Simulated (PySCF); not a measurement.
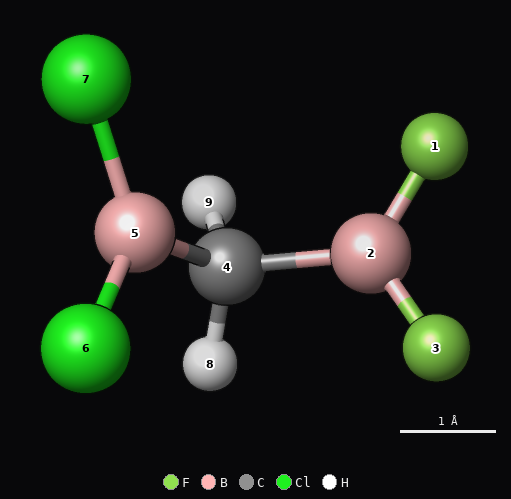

Figure 1. The input geometry (ball-and-stick view, seen at a tilt; atoms are numbered from 1 in the order of the input). Bond lengths as drawn: B–C 1.58 to 1.60 Å, B–Cl 1.71 Å, B–F 1.31 Å and C–H 1.09 Å.

**Excited-state calculation, with input and output: CH₂B₂Cl₂F₂**

- system: CH₂B₂Cl₂F₂, SMILES FB(F)CB(Cl)Cl
- method: TDA PBE/pcseg-1, vertical, gas phase, core orbitals frozen in the response (PySCF 2.14.0)

The geometry comes from this level: GFN2-xTB. It belongs to a series of runs on one base structure; here: PBE/pcseg-1; 25 states, TDA; conv 1e-07.

The input
```
{"job": {"kind": "uv", "xc": "PBE", "basis": "pcseg-1", "nstates": 25, "ntriplets": 5, "tda": true, "scf": {"conv": 1e-07}}, "charge": 0, "multiplicity": 1}
F      1.498320     1.738026    -0.236739
B      1.232128     0.463037    -0.062954
F      1.903043    -0.101882     0.915737
C      0.169887    -0.317798    -0.937645
B     -1.284512    -0.218457    -0.287916
Cl    -1.811759    -1.391369     0.844288
Cl    -2.327450     1.081531    -0.684722
H      0.475177    -1.361458    -1.006305
H      0.158727     0.114365    -1.937794
```

The first line tells a small driver script what to run in PySCF; the rest is the geometry in Å.

Machine: 1 CPU thread, shared host.

Launch command:
```bash
OMP_NUM_THREADS=1 python <driver script> task.json out
```

The program's output
```
final grid: 91072 points
cycle   1  E = -1208.4610002797  dE =  7.566e-01  |g| = 6.139e-01  |ddm| = 3.296e+00
cycle   2  E = -1208.3440767188  dE =  1.169e-01  |g| = 1.027e+00  |ddm| = 1.250e+00
cycle   3  E = -1208.5351392827  dE = -1.911e-01  |g| = 1.099e-01  |ddm| = 7.409e-01
cycle   4  E = -1208.5377897836  dE = -2.651e-03  |g| = 2.255e-02  |ddm| = 1.168e-01
cycle   5  E = -1208.5378817988  dE = -9.202e-05  |g| = 9.869e-03  |ddm| = 3.334e-02
cycle   6  E = -1208.5379092528  dE = -2.745e-05  |g| = 2.014e-03  |ddm| = 1.514e-02
cycle   7  E = -1208.5379103569  dE = -1.104e-06  |g| = 6.401e-04  |ddm| = 2.861e-03
cycle   8  E = -1208.5379104578  dE = -1.009e-07  |g| = 1.198e-04  |ddm| = 7.269e-04
cycle   9  E = -1208.5379104619  dE = -4.126e-09  |g| = 2.663e-05  |ddm| = 1.849e-04
converged SCF energy = -1208.5379104619

Static polarisability (au): isotropic 55.537, principal 41.537 59.607 65.468

Singlet excitations
state   eV       nm        f      main configurations
  1   5.4043    229.4   0.00001   H->L 1.00
  2   5.6128    220.9   0.01191   H-1->L 0.97
  3   6.7423    183.9   0.13256   H-2->L 0.89
  4   6.8184    181.8   0.12340   H-3->L 0.89
  5   7.1345    173.8   0.00414   H-4->L 0.98
  6   7.3608    168.4   0.00716   H->L+1 0.99
  7   7.6234    162.6   0.07618   H-1->L+1 0.89
  8   7.7834    159.3   0.00244   H-6->L 0.98
  9   8.0136    154.7   0.01091   H-5->L 0.62, H-7->L 0.26
 10   8.0571    153.9   0.02763   H-2->L+1 0.86
 11   8.1224    152.6   0.01685   H-8->L 0.89
 12   8.1732    151.7   0.00417   H-7->L 0.63, H-5->L 0.18, H-3->L+1 0.15
 13   8.4809    146.2   0.02633   H->L+2 0.96
 14   8.6173    143.9   0.04051   H-1->L+2 0.54, H-3->L+1 0.39
 15   8.7130    142.3   0.16929   H-1->L+2 0.43, H-3->L+1 0.43
 16   9.0280    137.3   0.00024   H-2->L+2 0.94
 17   9.0808    136.5   0.00015   H-9->L 0.68, H-4->L+1 0.26
 18   9.1638    135.3   0.00141   H-4->L+1 0.74, H-9->L 0.25
 19   9.4465    131.2   0.01220   H->L+4 0.64, H-1->L+3 0.31
 20   9.4807    130.8   0.00838   H-3->L+2 0.64, H-1->L+3 0.13, H-5->L+1 0.11
 21   9.5272    130.1   0.01149   H-5->L+1 0.72, H-3->L+2 0.16
 22   9.5593    129.7   0.00495   H-1->L+3 0.31, H->L+4 0.17, H->L+3 0.13
 23   9.5683    129.6   0.00843   H->L+3 0.50, H-1->L+4 0.26
 24   9.6539    128.4   0.01310   H-10->L 0.70, H-1->L+3 0.12
 25   9.6890    128.0   0.11240   H-1->L+4 0.64, H->L+3 0.25

Triplet excitations (Tamm-Dancoff, eV): 5.2098 5.2276 5.6573 6.1325 6.8813
```

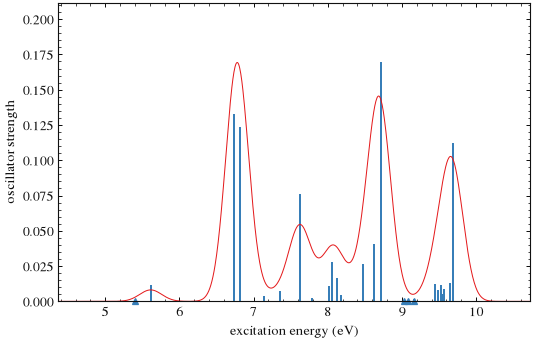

Figure 2. Computed excitations as sticks (degenerate states added up, dark ones marked on the axis), with a Gaussian envelope of 0.35 eV full width at half maximum, scaled to the tallest. Of the 25 states the lowest lies at 5.40 eV (f = 0.000); the strongest line is at 8.71 eV, or 142 nm (f = 0.169).

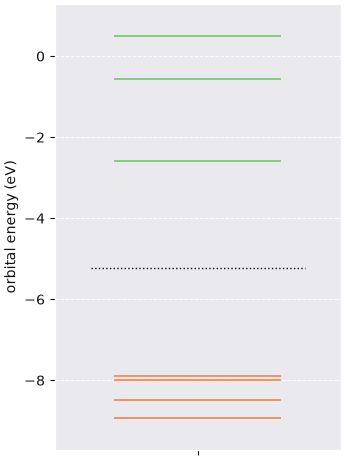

Figure 3. Orbital energies near the frontier; the dotted line parts filled from empty levels, and levels within 0.02 eV of each other stand side by side. Highest filled −7.90 eV, lowest empty −2.58 eV, 5.32 eV apart.

Results in brief

- outcome: converged
- total energy: −1208.537910 hartree
- HOMO: −7.90 eV
- LUMO: −2.58 eV
- dipole moment: 1.48 D
- mean polarisability: 55.54 a.u.
- lowest singlet excitation: 5.40 eV
- wall time: 35 s
- peak memory: 0.45 GiB

Settings chosen away from the usual ones: PBE/pcseg-1; 25 states, TDA; conv 1e-07.
